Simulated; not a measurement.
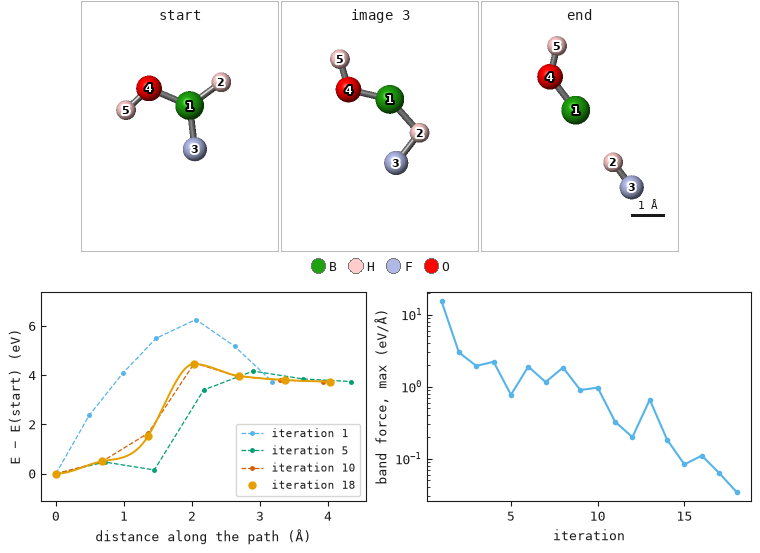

NEB run on BH2OF. Images are numbered from 0 (start) to 6 (end). The plot follows the band through its iterations. The picture is a ball-and-stick view, seen face on.

All numbers below come from RKS PBE0-D4/def2-SVPD.

Input file:
```yaml
crystal:
  periodic: [false, false, false]
  atoms:
    - { symbol: B, position_ang: [0.138434, -0.056105, 0.307035] }
    - { symbol: H, position_ang: [0.391845, 0.325615, 1.414982] }
    - { symbol: F, position_ang: [1.135718, -0.27069, -0.560053] }
    - { symbol: O, position_ang: [-1.132059, -0.270209, -0.072324] }
    - { symbol: H, position_ang: [-1.219037, -0.575311, -0.982339] }
basis:
  gaussian: { orbitals: def2-SVPD }
hamiltonian:
  xc: pbe0
  dispersion: d4
neb:
  order_check: false
  images: 5
  f_tol: 0.05
  max_iterations: 60
  final_atoms:
    - { symbol: B, position_ang: [-0.49098948, -0.18371978, 0.05376113] }
    - { symbol: H, position_ang: [1.37268295, 0.11637697, 0.56770785] }
    - { symbol: F, position_ang: [2.28173685, 0.25732229, 0.801523] }
    - { symbol: O, position_ang: [-1.72684643, -0.36857771, -0.24482602] }
    - { symbol: H, position_ang: [-2.12168289, -0.66810177, -1.07086495] }
  initial_path:
    images:
      - { positions_ang: [[0.138434, -0.056105, 0.307035], [0.391845, 0.325615, 1.414982], [1.135718, -0.27069, -0.560053], [-1.132059, -0.270209, -0.072324], [-1.219037, -0.575311, -0.982339]] }
      - { positions_ang: [[0.08997104, -0.03540069, 0.20660176], [0.51470153, 0.21254451, 1.33151335], [1.25949672, -0.16060368, -0.33014718], [-1.16667524, -0.18423456, -0.27663021], [-1.38259304, -0.67900559, -0.82403672]] }
      - { positions_ang: [[0.04150807, -0.01469638, 0.10616853], [0.63755806, 0.09947403, 1.24804469], [1.38327544, -0.05051735, -0.10024136], [-1.20129149, -0.09826012, -0.48093641], [-1.54614909, -0.78270018, -0.66573445]] }
      - { positions_ang: [[-0.00695489, 0.00600792, 0.00573529], [0.76041459, -0.01359646, 1.16457604], [1.50705415, 0.05956897, 0.12966446], [-1.23590773, -0.01228567, -0.68524262], [-1.70970513, -0.88639476, -0.50743217]] }
      - { positions_ang: [[-0.16829976, -0.05723464, 0.02174391], [0.96450405, 0.02972802, 0.96561998], [1.76528172, 0.12548675, 0.3536173], [-1.39955396, -0.13104969, -0.53843709], [-1.84703105, -0.81363043, -0.6952431]] }
      - { positions_ang: [[-0.32964462, -0.12047721, 0.03775252], [1.1685935, 0.0730525, 0.76666391], [2.02350928, 0.19140452, 0.57757015], [-1.56320019, -0.2498137, -0.39163155], [-1.98435697, -0.7408661, -0.88305402]] }
      - { positions_ang: [[-0.49098948, -0.18371978, 0.05376113], [1.37268295, 0.11637697, 0.56770785], [2.28173685, 0.25732229, 0.801523], [-1.72684643, -0.36857771, -0.24482602], [-2.12168289, -0.66810177, -1.07086495]] }
```

Command:
```bash
dft run input.yaml --threads 1 --pin off --max-ram 2048MiB --backend cpu --events-out ev --progress --plain --runs-dir out
```

> Did the band converge, and can the barrier be trusted?

The result is final at these settings. The band converged in 18 iterations. The largest component of the band force went from 15 to 0.035 eV/Å. The climbing image converged on the top of the path. Its vibrational analysis gives one imaginary mode (1179i cm⁻¹), as a transition state must have. The first iteration put the highest image at 6.27 eV. Forward barrier 4.46 eV, backward barrier 0.71 eV, with image 3 at the top; the reaction energy is +3.75 eV.

The run took 2.3 min on 1 thread of Arm Neoverse V1, with other jobs on the host, peak memory 0.13 GiB.
